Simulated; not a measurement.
# CH$_{5}$BO: what the fields show

The calculation's input:

```
crystal:
  periodic: [false, false, false]
  atoms:
    - { symbol: B, position_ang: [0.0, 0.0, 0.0] }
    - { symbol: C, position_ang: [1.0599, 0.0, 1.4549] }
    - { symbol: H, position_ang: [0.0603, -0.3092, 1.8254] }
    - { symbol: H, position_ang: [1.8275, -0.7111, 1.8254] }
    - { symbol: H, position_ang: [1.2919, 1.0203, 1.8254] }
    - { symbol: H, position_ang: [1.3894, 0.0, -0.0408] }
    - { symbol: O, position_ang: [-1.2211, 0.0, -0.705] }
    - { symbol: H, position_ang: [-1.7308, -0.8467, -0.4965] }
basis:
  gaussian: { orbitals: def2-SVP }
hamiltonian:
  xc: pbe0
  dispersion: d4
relax:
  f_tol: 0.15
  max_steps: 25
  restrain:
    - { distance: [1, 5], at: 2.31, k: 30.0 }
    - { distance: [0, 1], at: 1.6, k: 30.0 }
    - { distance: [0, 5], at: 1.19, k: 30.0 }
output:
  orbitals: {}
```

Run with:

```sh
dft run input.yaml --threads 1 --pin off --max-ram 2048MiB --backend cpu --events-out ev --progress --plain --runs-dir out
```

The fields are those of the run's last geometry, not of the input's.

Not at a stationary point (largest force 0.8 eV/Å).

Computed with an electronic-structure code, RKS PBE0-D4/def2-SVP.

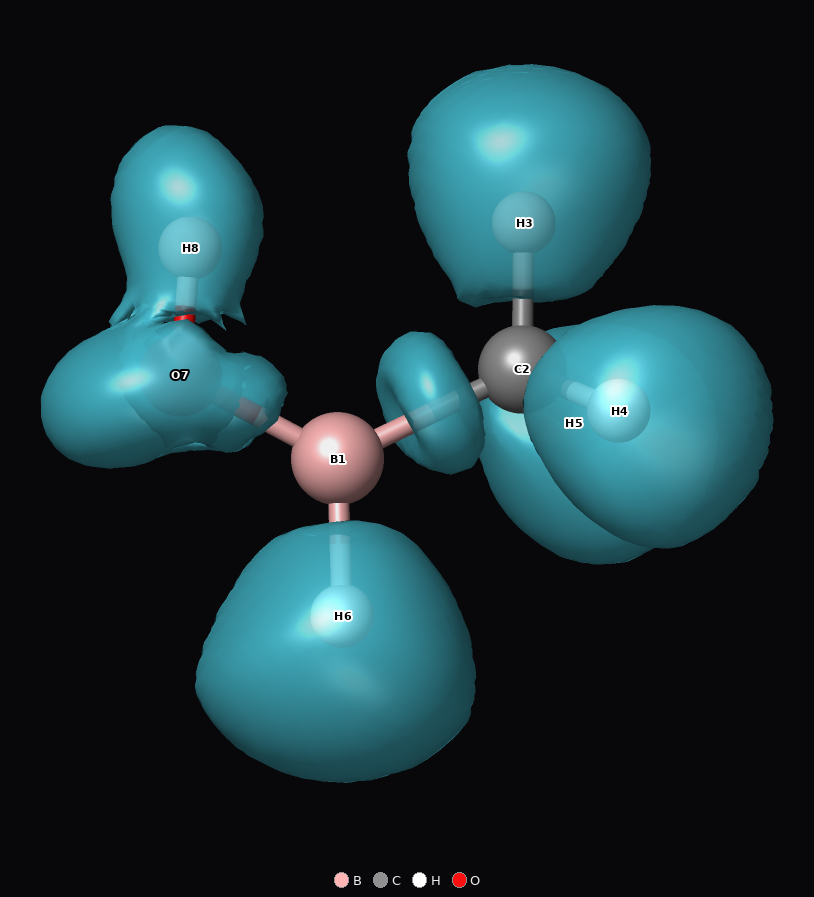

Figure 1. Isosurface of the ELF at 0.8 (cyan), seen at a tilt. Only the valence region is drawn (cores and ρ < 0.01 e/Å³ removed).

Describe the localisation domains.

At this value the surface marks out one region between bonded B–C atoms (shared pairs), four regions around hydrogen nuclei and one joined region spread over several atoms (H, O), in which their bonds and any lone pairs are merged.


B–O (1.35 Å): the ELF peaks at about 0.90 between the atoms: a short, strongly polar bond. C–B (1.57 Å): the ELF peaks at about 1 between the atoms, as expected for a shared electron pair.

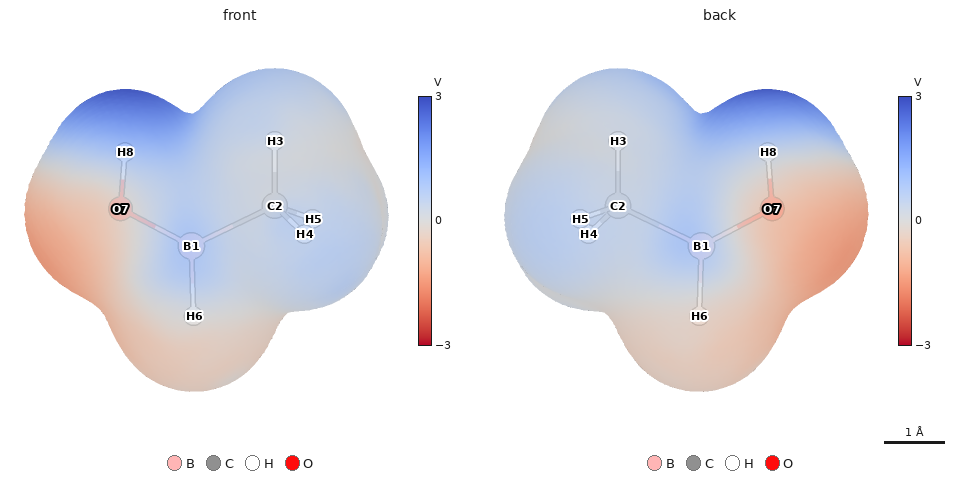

Figure 2. The molecular electrostatic potential painted on the density surface at 0.002 e/bohr³, seen from the front and from behind; the colour scale runs from red (negative) to blue (positive).

Where is the surface potential most negative and most positive?

The most negative region (about −1.4 V) lies over O7, the most positive (about +2.6 V) over H8. O7 is a likely acceptor of a hydrogen bond.

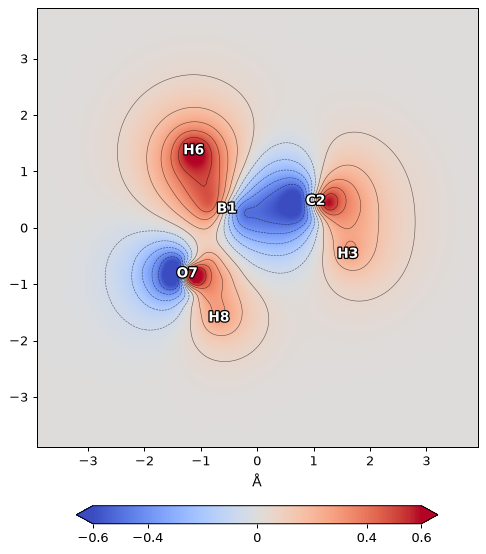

Figure 3. The HOMO on the plane of atoms B1, C2 and H3 (values in Å⁻³ᐟ²; the overall sign is arbitrary).

Where does this orbital lie, and at what energy?

It lies mainly on C2 (about 25 %), B1 (about 25 %), H6 (about 20 %) and O7 (about 15 %). Its energy is −8.37 eV.

The PBE0-D4/def2-SVP relaxation behind this (8 atoms in its input) took 15 s of wall time on one thread of Arm Neoverse V2, with a peak memory of 0.13 GiB. The host was shared with other jobs. The program was a development build.
